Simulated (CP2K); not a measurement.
## Inner-shell spectrum of formyloxirane

Wanted: line positions and strengths at the C K edge of formyloxirane.

Method: linear-response TDDFT with core-valence separation, all-electron GAPW, in CP2K 2026.2.

## Step 1: The starting structure

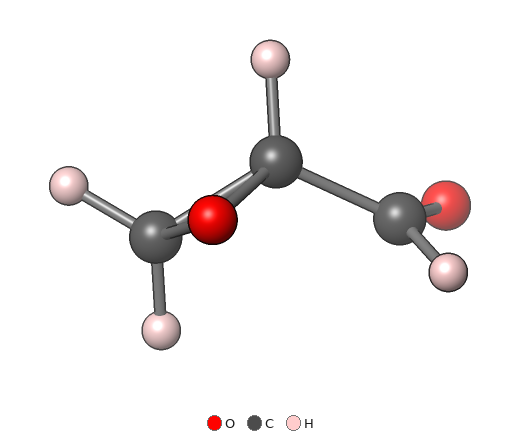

Start, viewed tilted; oxygen red, carbon dark grey, hydrogen pink.

Bond lengths: O1–C2 1.225 Å, C2–C3 1.473 Å, C3–C4 1.504 Å, C3–O5 1.437 Å, C4–O5 1.434 Å, C2–H6 1.102 Å, C3–H7 1.082 Å, C4–H8 1.083 Å, C4–H9 1.083 Å. Angles: O1–C2–C3 120.8°, O1–C2–H6 122.2°, C3–C2–H6 116.9°, C2–C3–C4 120.2°, C2–C3–O5 114.5°, C2–C3–H7 115.7°, C4–C3–O5 58.3°, C4–C3–H7 117.8°, O5–C3–H7 117.7°, C3–C4–O5 58.5°, C3–C4–H8 118.2°, C3–C4–H9 118.8°, O5–C4–H8 117.6°, O5–C4–H9 117.8°.

## Step 2: Geometry

The start structure is a rough guess, built from the bonding pattern.

Contents of run.inp:

```
&GLOBAL
  PROJECT mol
  RUN_TYPE GEO_OPT
  PRINT_LEVEL LOW
  PREFERRED_DIAG_LIBRARY SCALAPACK
&END GLOBAL
&MOTION
  &GEO_OPT
    OPTIMIZER BFGS
    MAX_ITER 60
    MAX_FORCE 6.0E-4
    MAX_DR 6.0E-3
    RMS_DR 3.0E-3
  &END GEO_OPT
&END MOTION
&FORCE_EVAL
  &DFT
    BASIS_SET_FILE_NAME BASIS_MOLOPT_UZH
    POTENTIAL_FILE_NAME POTENTIAL_UZH
    CHARGE 0
    &MGRID
      CUTOFF 320
      REL_CUTOFF 40
    &END MGRID
    &SCF
      EPS_SCF 1.0E-6
      MAX_SCF 60
    &END SCF
    &XC
      &XC_FUNCTIONAL PBE
      &END XC_FUNCTIONAL
    &END XC
  &END DFT
  &SUBSYS
    &CELL
      ABC 12 12 12
      PERIODIC XYZ
    &END CELL
    &TOPOLOGY
      &CENTER_COORDINATES
      &END CENTER_COORDINATES
    &END TOPOLOGY
    &COORD
      O     1.835800   -0.125100   -1.289300
      C     1.350000    0.127800   -0.194000
      C    -0.061300    0.530100   -0.069000
      C    -1.124600   -0.504300    0.181500
      O    -0.625000    0.328500    1.236900
      H     1.938500    0.075100    0.736700
      H    -0.344100    1.425700   -0.607200
      H    -2.125400   -0.307400   -0.181900
      H    -0.843800   -1.550500    0.186500
    &END COORD
    &KIND O
      BASIS_SET TZV2P-MOLOPT-PBE-GTH-q6
      POTENTIAL GTH-PBE-q6
    &END KIND
    &KIND C
      BASIS_SET TZV2P-MOLOPT-PBE-GTH-q4
      POTENTIAL GTH-PBE-q4
    &END KIND
    &KIND H
      BASIS_SET TZV2P-MOLOPT-PBE-GTH-q1
      POTENTIAL GTH-PBE-q1
    &END KIND
  &END SUBSYS
&END FORCE_EVAL
```

Run with:

```console
$ OMP_NUM_THREADS=2 cp2k.psmp -i run.inp -o run.out
```

Numbers of over 12 decimals in the logs are rounded to 6 here.

The log of the run:

```text
 [... set-up and first SCF ...]
    16 DIIS/Diag.  0.62E-06    1.1     0.00000080       -51.4170106768 -8.95E-13
  *** SCF run converged in    16 steps ***
  Electronic density on regular grids:        -27.9999999952        0.0000000048
  Core density on regular grids:               27.9999999985       -0.0000000015
  Total charge density on r-space grids:        0.0000000033
  Total charge density g-space grids:           0.0000000033
  Overlap energy of the core charge distribution:               1.76294e-06
[...]
Total charge density on r-space grids:        0.0000000702
  Total charge density g-space grids:           0.0000000702
  Overlap energy of the core charge distribution:               1.41408e-06
  Self energy of the core charge distribution:               -128.703698
  Core Hamiltonian energy:                                     38.011070
  Hartree energy:                                              52.848595
  Exchange-correlation energy:                                -13.581076
  Total energy:                                               -51.425107
 ENERGY| Total FORCE_EVAL ( QS ) energy [hartree]            -51.425107
```

Run time: 6.5 min. Hardware: 2 threads of Arm Neoverse V1, shared host; peak memory 1 GiB.

The optimisation converged. Bond lengths (Å): O1–C2 1.221, C2–C3 1.492, C3–C4 1.486, C3–O5 1.457, C4–O5 1.433, C–H 1.093 to 1.119.

## Step 3: C K edge, PBEh(45%), aug-cc-pVDZ

One atom of each bonding pattern is excited: C2 (bonded to C, O and H), C3 (bonded to 2 C, O and H) and C4 (bonded to C, O and 2 H).

Contents of run.inp:

```
&GLOBAL
  PROJECT mol
  RUN_TYPE ENERGY
  PRINT_LEVEL LOW
  PREFERRED_DIAG_LIBRARY SCALAPACK
&END GLOBAL
&FORCE_EVAL
  &DFT
    BASIS_SET_FILE_NAME EMSL_BASIS_SETS
    POTENTIAL_FILE_NAME POTENTIAL
    AUTO_BASIS RI_XAS MEDIUM
    CHARGE 0
    &MGRID
      CUTOFF 300
      REL_CUTOFF 50
      NGRIDS 5
    &END MGRID
    &QS
      METHOD GAPW
    &END QS
    &POISSON
      PERIODIC NONE
      PSOLVER WAVELET
    &END POISSON
    &SCF
      SCF_GUESS ATOMIC
      EPS_SCF 1.0E-07
      MAX_SCF 60
    &END SCF
    &XC
      &XC_FUNCTIONAL
        &HYB_GGA_XC_PBEH
          _BETA 0.45
        &END HYB_GGA_XC_PBEH
      &END XC_FUNCTIONAL
      &HF
        FRACTION 0.45
        &MEMORY
          MAX_MEMORY 4800
        &END MEMORY
      &END HF
    &END XC
    &XAS_TDP
      &DONOR_STATES
        DEFINE_EXCITED BY_INDEX
        ATOM_LIST 2 3 4
        STATE_TYPES 1s 1s 1s
        N_SEARCH 5
        LOCALIZE
      &END DONOR_STATES
      TAMM_DANCOFF T
      N_EXCITED 30
      GRID C 150 200
      &KERNEL
        RI_REGION 3
        &XC_FUNCTIONAL
          &HYB_GGA_XC_PBEH
            _BETA 0.45
          &END HYB_GGA_XC_PBEH
        &END XC_FUNCTIONAL
        &EXACT_EXCHANGE
          FRACTION 0.45
        &END EXACT_EXCHANGE
      &END KERNEL
    &END XAS_TDP
    &LOCALIZE
    &END LOCALIZE
  &END DFT
  &SUBSYS
    &CELL
      ABC 13 13 13
      PERIODIC NONE
    &END CELL
    &TOPOLOGY
      &CENTER_COORDINATES
      &END CENTER_COORDINATES
    &END TOPOLOGY
    &COORD
      O     2.005004    0.185933   -1.365232
      C     1.311916   -0.044236   -0.386311
      C    -0.052967    0.523309   -0.182172
      C    -1.103111   -0.363575    0.383603
      O    -0.479135    0.630115    1.206700
      H     1.658969   -0.713430    0.440890
      H    -0.345767    1.348850   -0.835497
      H    -2.141788   -0.167596    0.105201
      H    -0.853121   -1.399370    0.632819
    &END COORD
    &KIND O
      BASIS_SET aug-cc-pVDZ
      POTENTIAL ALL
    &END KIND
    &KIND C
      BASIS_SET aug-cc-pVDZ
      POTENTIAL ALL
    &END KIND
    &KIND H
      BASIS_SET aug-cc-pVDZ
      POTENTIAL ALL
    &END KIND
  &END SUBSYS
&END FORCE_EVAL
```

The log of the run:

```text
[banner, memory and clock lines left out]
 [... set-up lines ...]
 [... banner ...]
 TOTAL NUMBERS AND MAXIMUM NUMBERS
  Total number of            - Atomic kinds:                                   3
                             - Atoms:                                          9
                             - Shell sets:                                    60
                             - Shells:                                        65
                             - Primitive Cartesian functions:                113
                             - Cartesian basis functions:                    161
                             - Spherical basis functions:                    151
  Maximum angular momentum of the orbital basis functions:                     2
 SCF PARAMETERS         Density guess:                                    ATOMIC
                        max_scf:                                              60
                        max_scf_history:                                       0
                        max_diis:                                              4
                        eps_scf:                                        1.00E-07
                        eps_scf_history:                                0.00E+00
                        eps_diis:                                       1.00E-01
                        eps_eigval:                                     1.00E-05
                        level_shift [a.u.]:                             0.000000
                        Mixing method:                           DIRECT_P_MIXING
                        No outer SCF
 Extrapolation method: initial_guess
 Number of electrons:                                                         38
 Number of occupied orbitals:                                                 19
 Number of molecular orbitals:                                                19
 Number of orbital functions:                                                151
 Number of independent orbital functions:                                    151
 SCF WAVEFUNCTION OPTIMIZATION
  Step     Update method      Time    Convergence         Total energy    Change
     1 P_Mix/Diag. 0.40E+00    9.1     0.75593205      -268.0446943739 -2.68E+02
     2 P_Mix/Diag. 0.40E+00    2.5     0.45362436      -267.3961717334  6.49E-01
     3 P_Mix/Diag. 0.40E+00    2.5     0.25551792      -267.1165523683  2.80E-01
     4 P_Mix/Diag. 0.40E+00    2.6     0.14691158      -266.9893136768  1.27E-01
     5 P_Mix/Diag. 0.40E+00    2.5     0.08447864      -266.9279954848  6.13E-02
     6 DIIS/Diag.  0.45E-02    2.6     0.05715640      -266.8967818267  3.12E-02
     7 DIIS/Diag.  0.13E-02    2.5     0.00127801      -266.8582902273  3.85E-02
     8 DIIS/Diag.  0.83E-03    2.5     0.00246238      -266.8582937914 -3.56E-06
     9 DIIS/Diag.  0.11E-02    2.6     0.00089604      -266.8582957019 -1.91E-06
    10 DIIS/Diag.  0.32E-03    2.5     0.00035407      -266.8582962319 -5.30E-07
    11 DIIS/Diag.  0.49E-04    2.5     0.00003947      -266.8582963201 -8.82E-08
    12 DIIS/Diag.  0.26E-04    2.5     0.00001162      -266.8582963241 -4.03E-09
    13 DIIS/Diag.  0.13E-04    2.6     0.00000503      -266.8582963244 -2.83E-10
    14 DIIS/Diag.  0.35E-05    2.5     0.00000179      -266.8582963245 -7.34E-11
    15 DIIS/Diag.  0.21E-05    2.5     0.00000076      -266.8582963245 -8.70E-12
    16 DIIS/Diag.  0.72E-06    2.5     0.00000031      -266.8582963245 -2.16E-12
    17 DIIS/Diag.  0.24E-06    2.5     0.00000018      -266.8582963245  0.00E+00
    18 DIIS/Diag.  0.19E-06    2.5     0.00000010      -266.8582963245 -5.12E-13
  *** SCF run converged in    18 steps ***
  Electronic density on regular grids:        -28.7213155160        9.2786844840
  Core density on regular grids:               38.0000000000       -0.0000000000
  Hard and soft densities (Lebedev):         -181.6654602282     -172.3867753473
  Total Rho_soft + Rho1_hard - Rho1_soft      -38.0000003970
  Total charge density (r-space):              -0.0000003970
  Total Rho_soft + Rho0_soft (g-space):        -0.0000004670
  Overlap energy of the core charge distribution:               4.55155e-06
  Self energy of the core charge distribution:               -238.800376
  Core Hamiltonian energy:                                    -33.259010
  Hartree energy:                                              80.374991
  Exchange-correlation energy:                                 -8.290237
  Hartree-Fock Exchange energy:                               -14.997843
  GAPW| Exc from hard and soft atomic rho1:                   -11.284118
  GAPW| local Eh = 1 center integrals:                        -40.601708
  Total energy:                                              -266.858296
  !===========================================================================!
  !                              XAS TDP                                      !
  !    Starting TDDFPT driven X-rays absorption spectroscopy calculations     !
  !===========================================================================!
  # Create and initialize the XAS_TDP environment
 LOCALIZE| The spread relative to a set of orbitals is computed
 LOCALIZE| Orbitals to be localized: Those with index between          1 and        5
 LOCALIZE| Spread defined by the Berry phase operator
 LOCALIZE| Optimal unitary transformation generated by Jacobi algorithm
  XAS_TDP| Reference calculation: Restricted Closed-Shell Kohn-Sham
  XAS_TDP| Tamm-Dancoff Approximation (TDA): On
  XAS_TDP| Transition Dipole Representation: VELOCITY
  XAS_TDP| EPS_PGF_XAS: 1.0E-05 (= EPS_PGF_ORB)
  XAS_TDP| EPS_FILTER: 1.0E-10
  XAS_TDP| Radial Grid(s) Info: Kind,  na,  nr
                                   C, 150, 200
  XAS_TDP| RI Region's Radius:  3.00 Ang
  XAS_TDP| XC Kernel Functional(s) used for the kernel:
 [... set-up lines ...]
  XAS_TDP| Exact Exchange Kernel: Yes
  EXACT_EXCHANGE| Scale: 0.450
  EXACT_EXCHANGE| Potential : Coulomb
  EXACT_EXCHANGE| EPS_SCREENING: 1.0E-08
  XAS_TDP| Overlap matrix occupation:  1.00
  # Localizing core orbitals for better identification
    Spread Functional     sum_in -w_i ln(|z_in|^2)    sum_in w_i(1-|z_in|^2)
                          sum_in w_i(1-|z_in|^2)/n
    Initial Spread (Berry) :                 1.6911386673        1.6773247727
                                             0.3354649545
    Localization by iterative Jacobi rotation
    Localization  for spin   1 converged in      2 iterations
    Spread Functional     sum_in -w_i ln(|z_in|^2)    sum_in w_i(1-|z_in|^2)
                          sum_in w_i(1-|z_in|^2)/n
    Total Spread (Berry) :                   0.4021386293        0.4017598598
                                             0.0803519720
  # Diagonalize localized MOs wrt the KS matrix in the subspace of each excited
    atom for better donor state identification.
  # Assign the relevant subset of the    5  lowest energy MOs to excited atoms
                    Associated    Associated        Distance to   MO spread (Ang^2)
  Spin  MO index    atom index     atom kind    MO center (Ang)   -w_i ln(|z_ij|^2)
     1         3             2             C          1.012E-04           2.755E-02
     1         4             4             C          1.290E-04           2.755E-02
     1         5             3             C          1.306E-04           2.756E-02
  # Integrating the xc kernel on the atomic grids ...
      Excited atom, natoms in RI_REGION:
                 2                    8
                 3                    9
                 4                    8
  # Computing the RI 3-center Coulomb integrals ...
  # Computing the RI 3-center Exchange integrals for batch    1(/   2) of 2 atoms of kind: C
  # Start of calculations for donor state of type 1s for atom   3 of kind C
    The following localized MO(s) have been associated with the donor state(s)
    based on the overlap with the components of a minimal STO basis:
                                             Spin   MO index     overlap(sum)
                                                1          5          0.98999
    The next best overlap for spin 1 is 0.00000 for MO with index    1
    Mulliken population analysis retricted to the associated MO(s) yields:
                                                  Spin  MO index     charge
                                                     1         5      0.990
    Calculations done:
    First singlet XAS excitation energy (eV):                283.619640
  # Start of calculations for donor state of type 1s for atom   4 of kind C
    The following localized MO(s) have been associated with the donor state(s)
    based on the overlap with the components of a minimal STO basis:
                                             Spin   MO index     overlap(sum)
                                                1          4          0.99230
    The next best overlap for spin 1 is 0.00000 for MO with index    1
    Mulliken population analysis retricted to the associated MO(s) yields:
                                                  Spin  MO index     charge
                                                     1         4      0.992
    Calculations done:
    First singlet XAS excitation energy (eV):                284.118102
  # Computing the RI 3-center Exchange integrals for batch    2(/   2) of 1 atoms of kind: C
  # Start of calculations for donor state of type 1s for atom   2 of kind C
    The following localized MO(s) have been associated with the donor state(s)
    based on the overlap with the components of a minimal STO basis:
                                             Spin   MO index     overlap(sum)
                                                1          3          0.99507
    The next best overlap for spin 1 is 0.00000 for MO with index    1
    Mulliken population analysis retricted to the associated MO(s) yields:
                                                  Spin  MO index     charge
                                                     1         3      0.995
    Calculations done:
    First singlet XAS excitation energy (eV):                281.553464
  !===========================================================================!
  !     End of TDDFPT driven X-rays absorption spectroscopy calculations      !
  !===========================================================================!
 ENERGY| Total FORCE_EVAL ( QS ) energy [hartree]           -266.858296
```

Elapsed: 65 s, on 2 threads; peak memory 1.6 GiB.

151 basis functions. The leading line of an atom is its first one with 35 % of the strongest within 2.5 eV of its lowest line over the strength cut. The first lines with a strength over 0.0015, states within 0.01 eV together:

```
                       atom  energy (eV)  states  strength, one atom
  C2 (bonded to C, O and H)       281.55       1              0.0671
                                  286.92       1              0.0183
                                  287.67       1              0.0016
                                  288.03       1              0.0025
                                  288.81       1              0.0062
                                  289.06       1              0.0028
                                  289.37       1              0.0030
C3 (bonded to 2 C, O and H)       283.62       1              0.0135
                                  285.75       1              0.0397
                                  286.31       1              0.0260
                                  286.36       1              0.0085
                                  287.28       1              0.0018
                                  288.01       1              0.0048
                                  288.17       1              0.0041
C4 (bonded to C, O and 2 H)       284.12       1              0.0346
                                  285.39       1              0.0177
                                  285.94       1              0.0128
                                  286.35       1              0.0229
                                  287.29       1              0.0033
                                  287.50       1              0.0071
                                  287.87       1              0.0066
```

On this uncorrected scale the thresholds (GW2X ionisation energy less its shift, from the run below) lie at C2 289.0, C3 288.2 and C4 288.2 eV; lines above them are discretised continuum.

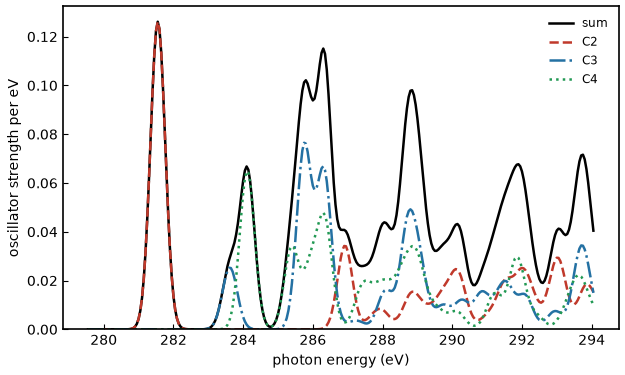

The C K spectrum of all atoms, Gaussian full width 0.5 eV.

[end of part 1 of 3]

[Banner, clock and machine lines of the logs are left out without a mark of their own.]

[Logs are printed without paths, hosts, clocks, repeated set-up lines and the standing remarks that a program may print on its own settings, such as how far it seeks lower states.]

[Hosts, paths, dates, database ids (printed as entryN), source tags and the programs' standing remarks are cut or masked in the printed files.]
